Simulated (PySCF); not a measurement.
# Pt⁷⁶⁺: atomic calculation

- system: Pt⁷⁶⁺, configuration 1s2, multiplicity 1.
- method: unrestricted r2SCAN0, even-tempered 16s7p4d3f3g, spin-free X2C-1e, Gaussian nucleus (PySCF)

### Input file
```python
from pyscf import gto, scf, dft, mp, cc
mol = gto.M(atom="Pt 0 0 0", charge=76, spin=0, symmetry="D2h",
            basis=gto.etbs([(0, 16, 240, 2.2), (1, 7, 360, 2.4), (2, 4, 1100, 2.4), (3, 3, 1600, 2.4), (4, 3, 2400, 2.4)]),
            nucmod="G")
mf = dft.UKS(mol, xc="HYB_MGGA_XC_R2SCAN0").sfx2c1e()
mf.irrep_nelec = {'Ag': (1, 1)}
mf.kernel()
```

The script is an equivalent of what the driver set up; the driver started from orbitals of its own, so the log can be shorter than this script's would be, and it computed the properties (radii, ⟨L²⟩, response) afterwards. It held the occupations shell by shell, which the script's counts by irreducible representation don't always enforce.

Hardware: 1 CPU thread, shared host.

### Output (extracts)
```
damping factor = 0
level_shift factor = 0
DIIS = <class 'pyscf.scf.diis.CDIIS'>
diis_start_cycle = 1
diis_space = 10
diis_damp = 0
SCF conv_tol = 1e-09
SCF conv_tol_grad = None
number electrons alpha = 1  beta = 1
XC functionals = HYB_MGGA_XC_R2SCAN0
    M. Bursch, H. Neugebauer, S. Ehlert, and S. Grimme.,  J. Chem. Phys. 156, 134105 (2022)
cycle= 1 E= -6615.53109154979  delta_E= -0.00115  |g|= 0.00768  |ddm|= 0.00036
cycle= 2 E= -6615.53109155655  delta_E= -6.76e-09  |g|= 2.85e-05  |ddm|= 1.4e-06
cycle= 3 E= -6615.53109155655  delta_E=    0  |g|= 1.29e-07  |ddm|= 6.52e-09
converged SCF energy = -6615.53109155655  <S^2> = -2.6645353e-15  2S+1 = 1
```

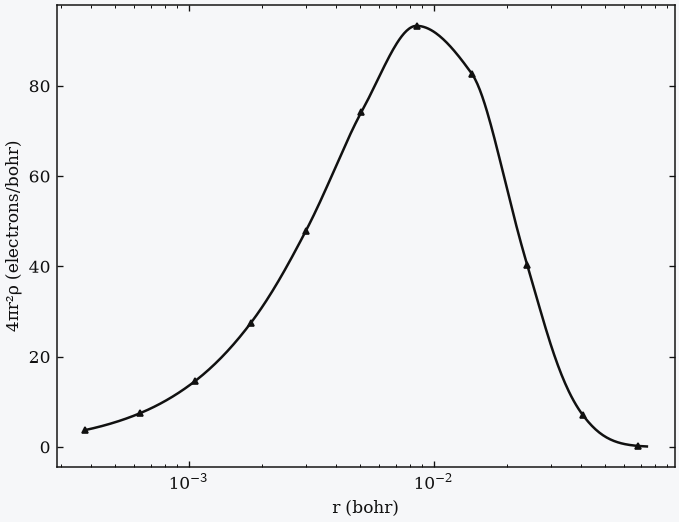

**Figure 1.** Spherically averaged radial density 4πr²ρ of the mean field; markers are the stored points, which are sparse, and the line is a monotone interpolation between them. The largest stored value is 93.3 electrons/bohr at r = 0.0085 bohr. Root-mean-square radii of the shells: 1s 0.0192 bohr.

### Results in brief

| quantity | value |
| --- | --- |
| outcome | converged |
| total energy | −6615.5311 hartree |
| SCF iterations | 3 |
| CPU time | 1.1 s (integrals apart) |

### Remarks

Radii and densities are those of the two-component orbitals, without the picture-change correction, so the innermost s shells come out slightly too small (about 1 % for 1s near Z = 40, more for heavier atoms).
